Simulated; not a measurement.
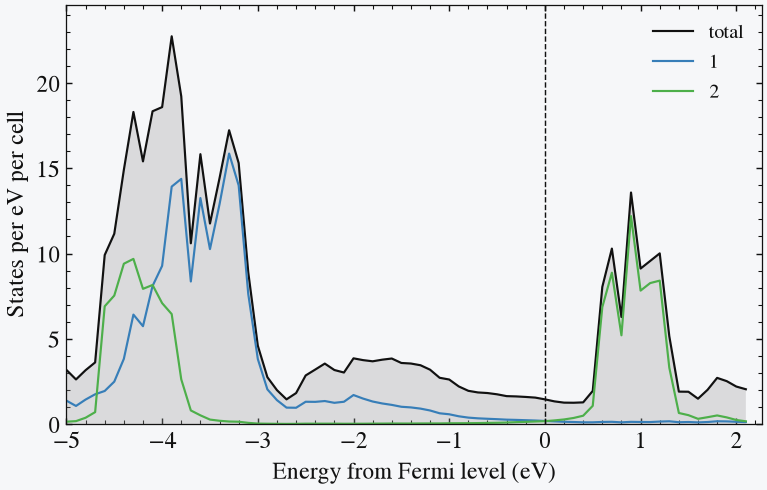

Density of states. Energies are counted from the Fermi level. The partial curves are projected on Löwdin-orthogonalised atomic shells.

Calculation on GdCu₂Si₂, space group I4/mmm (No. 139), 5 atoms in the cell, ThCr2Si2 type.

Method: DFT PBE, spin-orbit coupling, plane waves, PAW, 10×10×10 k mesh, 420 eV cutoff.

### Assign each number in the legend. The candidates: Cu 3d, Gd 4f.

1 is Cu 3d; 2 is Gd 4f.

### Metal or insulator, and how many states lie at the Fermi level?

It is a metal. The density of states at the Fermi level is about 1.4 per eV and cell (mean within 0.25 eV), or 0.29 per atom.

The run is magnetic, with a net spin moment of 6.9 μB a cell, so time reversal doesn't pair the spinor levels.

Time and hardware: the PBE single point with spin-orbit coupling behind this (5 atoms in its input) took 4.7 min of wall time on 4 threads of Arm Neoverse V2, with a peak memory of 2.1 GiB. The host was shared, so the time is rough. The program was a development build.
